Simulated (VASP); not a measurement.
**Adsorption sites of Cl on Hf(0001)**

Where does Cl sit on Hf(0001), and how strongly does it bind?

Calculated with VASP 6.6.1; RPBE; plane waves and PAW (Hf), in the first sound run; inputs show where later runs differ.

**1. Starting point**

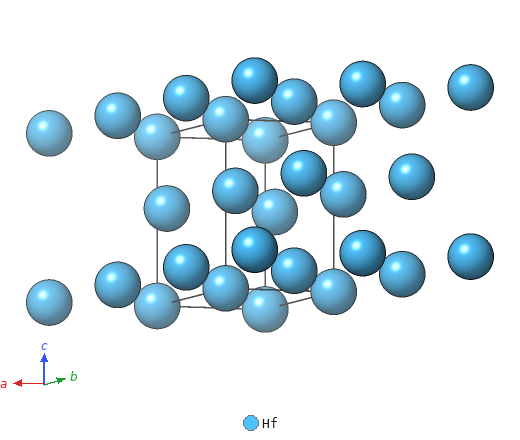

The cell as given, from a free direction (hafnium blue). 2×3×1 cells are drawn. Some periodic images of atoms are drawn too.

**2. The bulk reference, job relaxation, k-mesh 14×14×8**

The bulk crystal is relaxed first, so that the slabs are cut at this functional's lattice.

Contents of INCAR:

```
SYSTEM = Hf
PREC = Accurate
ENCUT = 420
EDIFF = 1E-06
NELM = 120
ISMEAR = 1
SIGMA = 0.15
LREAL = .FALSE.
ALGO = Normal
GGA = RP
NBANDS = 10
LASPH = .TRUE.
LORBIT = 11
LWAVE = .FALSE.
LCHARG = .FALSE.
KPAR = 4
IBRION = 2
NSW = 30
ISIF = 3
EDIFFG = -0.01
POTIM = 0.4
```

Contents of POSCAR:

```
Hf
1.0
    3.2000000000      0.0000000000      0.0000000000
   -1.6000000000      2.7712812921      0.0000000000
    0.0000000000      0.0000000000      5.0624000000
Hf
2
Direct
    0.0000000000      0.0000000000      0.0000000000
    0.3333333333      0.6666666667      0.5000000000
```

Contents of KPOINTS:

```
Automatic mesh
0
Gamma
14 14 8
0 0 0
```

The projector-augmented-wave data sets are Hf (PBE family, release 64).

Started as:

```sh
$ mpirun -np 4 vasp_std
```

Output:

```text
[banner, memory and clock lines left out]
running    4 mpi-ranks, on    1 nodes
 distrk:  each k-point on    1 cores,    4 groups
 distr:  one band on    1 cores,    1 groups

 POSCAR found type information on POSCAR Hf
 POSCAR found :  1 types and       2 ions
|                                                                             |
|               ----> ADVICE to this user running VASP <----                  |
|                                                                             |
|     You enforced a specific xc type in the INCAR file but a different       |
|     [... a line on the potential file left out ...]
|     I HOPE YOU KNOW WHAT YOU ARE DOING!                                     |
|                                                                             |

 LDA part: xc-table for (Slater+PW92), standard interpolation
 POSCAR, INCAR and KPOINTS ok, starting setup
 FFT: planning ... GRIDC
 FFT: planning ... GRID_SOFT
 FFT: planning ... GRID
 WAVECAR not read
 entering main loop
       N       E                     dE             d eps       ncg     rms          rms(c)
DAV:   1    -0.278911488319E+01   -0.27891E+01   -0.26167E+03  2400   0.523E+02
DAV:   2    -0.192913791150E+02   -0.16502E+02   -0.16088E+02  3912   0.712E+01
DAV:   3    -0.197794289043E+02   -0.48805E+00   -0.48188E+00  3308   0.110E+01
DAV:   4    -0.197835878641E+02   -0.41590E-02   -0.41556E-02  3632   0.104E+00
DAV:   5    -0.197836050105E+02   -0.17146E-04   -0.17143E-04  3244   0.550E-02    0.122E+01
DAV:   6    -0.193275323568E+02    0.45607E+00   -0.20918E-01  2872   0.249E+00    0.613E+00
DAV:   7    -0.190642508882E+02    0.26328E+00   -0.39998E-01  2778   0.325E+00    0.676E-01
DAV:   8    -0.190608553201E+02    0.33956E-02   -0.46327E-03  3456   0.313E-01    0.124E-01
DAV:   9    -0.190605431410E+02    0.31218E-03   -0.64438E-04  3012   0.128E-01    0.401E-02
DAV:  10    -0.190605489698E+02   -0.58288E-05   -0.78627E-06  3806   0.140E-02    0.104E-02
DAV:  11    -0.190605496971E+02   -0.72724E-06   -0.23422E-07  1902   0.289E-03
   1 F= -.19060550E+02 E0= -.19061644E+02  d E =-.190605E+02
 curvature:   0.00 expect dE= 0.000E+00 dE for cont linesearch  0.000E+00
 trial: gam= 0.00000 g(F)=  0.877E-51 g(S)=  0.123E-01 ort = 0.000E+00 (trialstep = 0.100E+01)
 search vector abs. value=  0.123E-01
 bond charge predicted
       N       E                     dE             d eps       ncg     rms          rms(c)
DAV:   1    -0.190629822476E+02   -0.24333E-02   -0.17887E-01  2408   0.305E+00    0.709E-01
DAV:   2    -0.190622546472E+02    0.72760E-03   -0.10966E-03  2812   0.223E-01    0.390E-01
DAV:   3    -0.190618060849E+02    0.44856E-03   -0.70435E-04  2780   0.110E-01    0.779E-03
DAV:   4    -0.190618071532E+02   -0.10683E-05   -0.38166E-06  3820   0.117E-02    0.553E-03
DAV:   5    -0.190618081756E+02   -0.10224E-05   -0.14214E-06  2072   0.533E-03    0.131E-03
DAV:   6    -0.190618082744E+02   -0.98801E-07   -0.68885E-08  1484   0.137E-03
   2 F= -.19061808E+02 E0= -.19062692E+02  d E =-.125858E-02
[...]
3 F= -.19063927E+02 E0= -.19064907E+02  d E =-.337718E-02
[...]
4 F= -.19063926E+02 E0= -.19064905E+02  d E =-.337672E-02
[...]
5 F= -.19063979E+02 E0= -.19064978E+02  d E =-.522592E-04
 trial-energy change:   -0.000052  1 .order   -0.000053   -0.000077   -0.000028
 step:   1.4303(harm=  1.4303)  dis= 0.00000  next Energy=   -19.063987 (dE=-0.605E-04)
 bond charge predicted
       N       E                     dE             d eps       ncg     rms          rms(c)
DAV:   1    -0.190639879677E+02   -0.93111E-05   -0.58633E-04  2428   0.146E-01    0.647E-03
DAV:   2    -0.190639870851E+02    0.88253E-06   -0.33336E-06  3902   0.955E-03
   6 F= -.19063987E+02 E0= -.19064998E+02  d E =-.606677E-04
 curvature:  -0.73 expect dE=-0.144E-05 dE for cont linesearch -0.161E-06
 trial: gam=-0.05610 g(F)=  0.258E-50 g(S)=  0.197E-05 ort = 0.436E-05 (trialstep = 0.102E+01)
 search vector abs. value=  0.175E-05
 reached required accuracy - stopping structural energy minimisation
```

Run time: 15 s. Hardware: 4 MPI ranks of Intel Xeon 6975P-C (Granite Rapids), shared host; peak memory 0.72 GiB.

The logs omit lines about the potential files and the build; timing stands in the text.

From OUTCAR (step 2):

```text
ion  position               nearest neighbor table
   1  0.000  0.000  0.000-   2 3.13   2 3.13   2 3.13   2 3.13   2 3.13   2 3.13
   2  0.333  0.667  0.500-   1 3.13   1 3.13   1 3.13   1 3.13   1 3.13   1 3.13

  LATTYP: Found a hexagonal cell.
 ALAT       =     3.2000000000
 C/A-ratio  =     1.5820000000

 Subroutine GETGRP returns: Found 24 space group operations
 (whereof 12 operations were pure point group operations)

The static configuration has the point symmetry D_3h.
 The point group associated with its full space group is D_6h.

 Found    120 irreducible k-points:

   k-points           NKPTS =    120   k-points in BZ     NKDIM =    120   number of bands    NBANDS=     10

   dimension x,y,z NGX =    24 NGY =   24 NGZ =   36
   dimension x,y,z NGXF=    48 NGYF=   48 NGZF=   72

   ENCUT  =  420.0 eV  30.87 Ry    5.56 a.u.   5.35  5.35  8.46*2*pi/ulx,y,z

   NELECT =       8.0000    total number of electrons

 k-points in reciprocal lattice and weights: Automatic mesh
   0.00000000  0.00000000  0.00000000       0.001
   0.07142857  0.00000000  0.00000000       0.004
   0.14285714  0.00000000  0.00000000       0.004
   0.21428571  0.00000000  0.00000000       0.004
   0.28571429  0.00000000  0.00000000       0.004
   0.35714286  0.00000000  0.00000000       0.004
   0.42857143  0.00000000  0.00000000       0.004
   0.50000000  0.00000000  0.00000000       0.002
   0.07142857  0.07142857  0.00000000       0.004
[...]
0.28571429  0.28571429  0.50000000       0.004
   0.35714286  0.28571429  0.50000000       0.004

 average (electrostatic) potential at core
       1 -36.1845       2 -36.1845

 E-fermi :   5.2193

 k-point     1 :       0.0000    0.0000    0.0000
  band No.  band energies     occupation
      1      -2.0868      2.00000
      2       1.5883      2.00000
      3       5.7740     -0.00000
      4       6.3932     -0.00000
      5       6.3932     -0.00000
      6       6.6991     -0.00000
      7       7.2013     -0.00000
    ...

 k-point     2 :       0.0714    0.0000    0.0000
  band No.  band energies     occupation
      1      -1.9391      2.00000
      2       1.7352      2.00000
      3       5.5803     -0.00348
      4       6.0015     -0.00000
      5       6.5341     -0.00000
      6       6.9775     -0.00000
      7       7.0604     -0.00000
    ...

 k-point     3 :       0.1429    0.0000    0.0000
  band No.  band energies     occupation
      1      -1.5098      2.00000
      2       2.1432      2.00000
      3       5.0868      2.01674
      4       5.4146     -0.06927
      5       6.6140     -0.00000
      6       6.9514     -0.00000
      7       7.2122     -0.00000
      8       7.3048     -0.00000
    ...

  Total       -0.0043091     -0.0043091     -0.0080662      0.0000000      0.0000000      0.0000000
  in kB       -0.1515161     -0.1515161     -0.2836250      0.0000000      0.0000000      0.0000000
  external PRESSURE =      -0.1955524 kB  Pullay stress =       0.0000000 kB

  energy-cutoff  :      420.00
  volume of cell :       45.57
      direct lattice vectors                 reciprocal lattice vectors
     3.219639139 -0.000000000  0.000000000     0.310593814  0.179321422 -0.000000000
    -1.609819570  2.788289286  0.000000000     0.000000000  0.358642844 -0.000000000
    -0.000000000  0.000000000  5.075658563    -0.000000000 -0.000000000  0.197018769

 POSITION                                       TOTAL-FORCE (eV/Angst)
 -----------------------------------------------------------------------------------
      0.00000     -0.00000      0.00000         0.000000     -0.000000      0.000000
     -0.00000      1.85886      2.53783        -0.000000      0.000000     -0.000000
 -----------------------------------------------------------------------------------
    total drift:                               -0.000000      0.000000     -0.000000

  FREE ENERGIE OF THE ION-ELECTRON SYSTEM (eV)
  ---------------------------------------------------
  free  energy   TOTEN  =       -19.0639870851 eV

  energy  without entropy=      -19.0670206014  energy(sigma->0) =      -19.06499826

 reached required accuracy - stopping structural energy minimisation

 total charge
# of ion       s       p       d       tot
------------------------------------------
    1        0.617   0.482   1.932   3.031
    2        0.617   0.482   1.932   3.031
--------------------------------------------------
tot          1.234   0.964   3.864   6.062

[... 3 further parts left out ...]
```

The PAW data sets were made with PBE, which is usual practice but a small mismatch for other functionals. The data set Hf keeps the semicore shell frozen, which is cheaper and a little less accurate. The run keeps the 24 symmetry operations of its start, so it cannot find a distortion of lower symmetry.

Step by step:

| step | energy less that of the first step (eV) | largest force (eV/Å) | pressure (GPa) | volume (Å³) |
| --- | --- | --- | --- | --- |
| 1 | 0.0000 | 0.0000 | 1.64 | 44.89 |
| 2 | -0.0013 | 0.0000 | -1.25 | 46.10 |
| 3 | -0.0034 | 0.0000 | 0.00 | 45.56 |
| 4 | -0.0034 | 0.0000 | -0.03 | 45.57 |
| 5 | -0.0034 | 0.0000 | -0.03 | 45.57 |
| 6 | -0.0034 | 0.0000 | -0.02 | 45.57 |

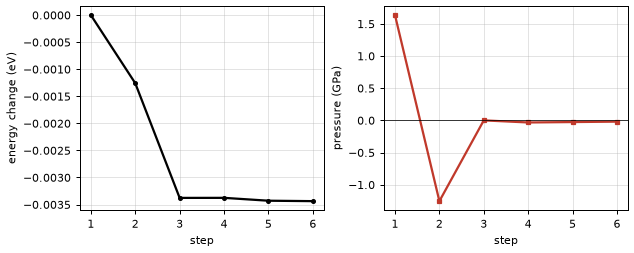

Energy and pressure along the relaxation.

| conventional cell, symmetrised | before | after | change |
| --- | --- | --- | --- |
| a (Å) | 3.200 | 3.220 | +0.6 % |
| b (Å) | 3.200 | 3.220 | +0.6 % |
| c (Å) | 5.062 | 5.076 | +0.3 % |
| volume (Å³/atom) | 22.45 | 22.78 | +1.5 % |

The relaxed structure:

```
Hf
1.0
     3.21964    0.00000    0.00000
    -1.60982    2.78829    0.00000
     0.00000    0.00000    5.07566
Hf
2
Cartesian
  0.0000 0.0000 0.0000
  0.0000 1.8589 2.5378
```

Numbers from this step:

```
electronic cycles       : 29
electrons               : 8
free energy (TOTEN)     : -19.06 eV
energy at zero smearing : -19.06 eV
Fermi energy            : 5.219 eV
metallic                : yes
```

The run ended after 6 ionic steps, 0.003 eV below its first step, once forces and stress met EDIFFG = -0.01.

Energy at zero smearing: -19.06500 eV.

**3. The bulk reference, job self-consistent run, k-mesh 17×17×9**

Contents of INCAR:

```
SYSTEM = Hf
PREC = Normal
ENCUT = 320
EDIFF = 1E-06
NELM = 120
ISMEAR = 1
SIGMA = 0.15
LREAL = .FALSE.
ALGO = Fast
GGA = RP
NBANDS = 10
LASPH = .TRUE.
LORBIT = 11
LWAVE = .FALSE.
LCHARG = .FALSE.
KPAR = 4
```

Contents of POSCAR:

```
Hf
1.0
    3.2196391394      0.0000000000      0.0000000000
   -1.6098195697      2.7882892857      0.0000000000
    0.0000000000      0.0000000000      5.0756585627
Hf
2
Direct
    0.0000000000      0.0000000000      0.0000000000
    0.3333333333      0.6666666667      0.5000000000
```

Contents of KPOINTS:

```
Automatic mesh
0
Gamma
17 17 9
0 0 0
```

Started as:

```sh
$ mpirun -np 4 vasp_std
```

Output:

```text
[banner, memory and clock lines left out]
running    4 mpi-ranks, on    1 nodes
[...]
[... a notice as in an earlier step ...]

 LDA part: xc-table for (Slater+PW92), standard interpolation
 POSCAR, INCAR and KPOINTS ok, starting setup
[...]
entering main loop
       N       E                     dE             d eps       ncg     rms          rms(c)
DAV:   1    -0.540591779904E+01   -0.54059E+01   -0.21795E+03  3300   0.411E+02
DAV:   2    -0.193821474842E+02   -0.13976E+02   -0.13600E+02  5404   0.629E+01
DAV:   3    -0.198069130030E+02   -0.42477E+00   -0.42077E+00  4516   0.998E+00
DAV:   4    -0.198111717945E+02   -0.42588E-02   -0.42551E-02  5150   0.102E+00
[...]
RMM:  14    -0.190627455820E+02   -0.53938E-05   -0.52069E-05  4433   0.345E-02    0.149E-02
RMM:  15    -0.190627470290E+02   -0.14470E-05   -0.16859E-05  4117   0.171E-02    0.687E-03
RMM:  16    -0.190627467098E+02    0.31924E-06   -0.24018E-06  3385   0.683E-03
   1 F= -.19062747E+02 E0= -.19063431E+02  d E =0.205204E-02
```

Elapsed: 4.8 s, on 4 MPI ranks; peak memory 0.51 GiB; 17 s of CPU time.

Parts of OUTCAR (step 3):

```text
  Total       -0.0493344     -0.0493344      0.0176591      0.0000000      0.0000000      0.0000000
  in kB       -1.7346946     -1.7346946      0.6209301      0.0000000      0.0000000      0.0000000
  external PRESSURE =      -0.9494864 kB  Pullay stress =       0.0000000 kB

 POSITION                                       TOTAL-FORCE (eV/Angst)
 -----------------------------------------------------------------------------------
      0.00000      0.00000      0.00000        -0.000000      0.000000      0.000000
     -0.00000      1.85886      2.53783         0.000000     -0.000000      0.000000
 -----------------------------------------------------------------------------------
    total drift:                               -0.000000      0.000000     -0.000000

  FREE ENERGIE OF THE ION-ELECTRON SYSTEM (eV)
  ---------------------------------------------------
  free  energy   TOTEN  =       -19.0627467098 eV

  energy  without entropy=      -19.0647987478  energy(sigma->0) =      -19.06343072

[... 3 further parts left out ...]
[key lines of the parts left out:]
E-fermi :   5.2268
```

This step gave:

```yaml
electronic_cycles: 16
fermi_energy: 5.227 eV
```

Energy at zero smearing: -19.06343 eV.

The run ends at a pressure of -0.09 GPa.

(Continued in part 2 of 7.)

[Lines on the potential files, build, host, timing and source positions are cut from VASP's logs without a mark.]

[Logs are printed without paths, hosts, clocks, repeated set-up lines and the standing remarks that a program may print on its own settings, such as how far it seeks lower states.]

[Hosts, paths, dates, database ids (printed as entryN), source tags and the programs' standing remarks are cut or masked in the printed files.]

[Runs that stopped without an error message from VASP are left out.]

[In band tables of VASP the shares of atoms and orbitals are scaled to a sum of 1 inside the atoms' spheres.]
